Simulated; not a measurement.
# Cl2H2O2Ti (Ti(OH)2Cl2): what the fields show

```xyz
7

Ti   -0.2585    0.0166   -0.2770
O     0.0099   -0.0831    1.4548
H    -0.4695   -0.1426    2.2906
O     1.3099    0.0701   -1.0851
H     2.2108    0.0524   -0.7350
Cl   -1.4090    1.8450   -0.7204
Cl   -1.3935   -1.7583   -0.9279
```

Geometry: r2SCAN-D4/def2-SVP.

Method: RKS PBE0-D4/def2-TZVP.

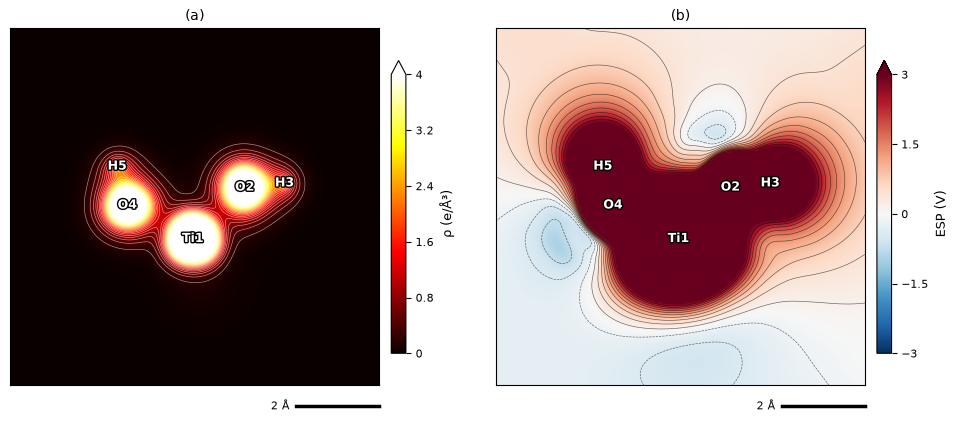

Figure 1. (a) total electron density; (b) electrostatic potential on the plane of atoms Ti1, O2 and H3.

**Interpret the plot.**

Atoms in the plane: Ti, O and H.
Ti–O (1.76 Å): ρ is about 1.1 e/Å³ halfway.
O–H (0.97 Å): the density is about 3.7 e/Å³ at the midpoint.
In this plane, outside the dense part of the molecule, the potential is most negative (−0.9 V) near O4.

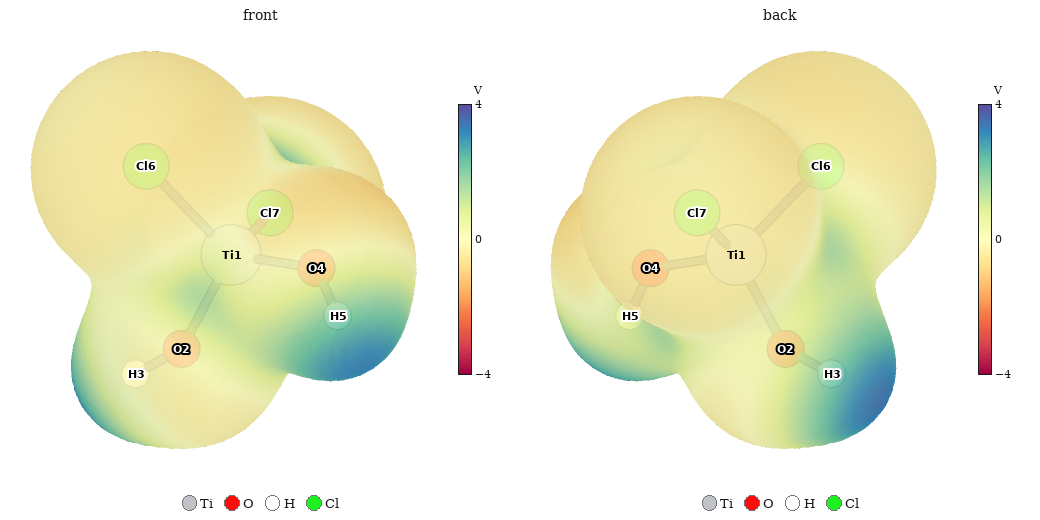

Figure 2. The electrostatic potential painted on the density surface at 0.002 e/bohr³, seen from the front and from behind; the colour scale runs from red (negative) to blue (positive).

**Describe the electrostatic potential map.**

The most negative region (about −0.9 V, or −21 kcal/mol for a unit charge) lies over O4, the most positive (about +3.3 V, or +76 kcal/mol for a unit charge) over H3.

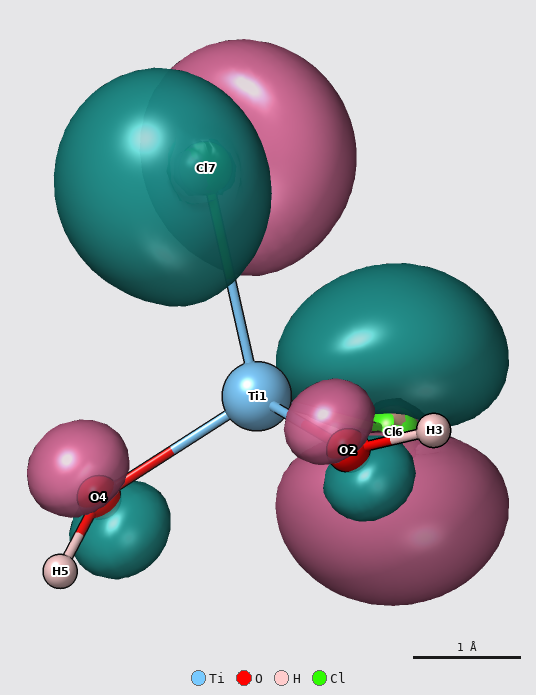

Figure 3. The HOMO at ±0.1 Å⁻³ᐟ² (teal and pink are the two phases), seen at an oblique angle.

**Describe this orbital and give its energy.**

Its weight (Hirshfeld) is mainly on Cl6 (about 45 %) and Cl7 (about 45 %); largely a combination of lone pairs on Cl6 and Cl7. Its energy is −8.94 eV.

The PBE0-D4/def2-TZVP single point behind this (7 atoms in its input) took 2.7 s of wall time on 4 threads of Arm Neoverse V2. Launch command: `dft run in.yaml --threads 4 --pin off --events-out ev --progress --plain --max-ram 3916MiB`. The host was shared, and the program was a development build.
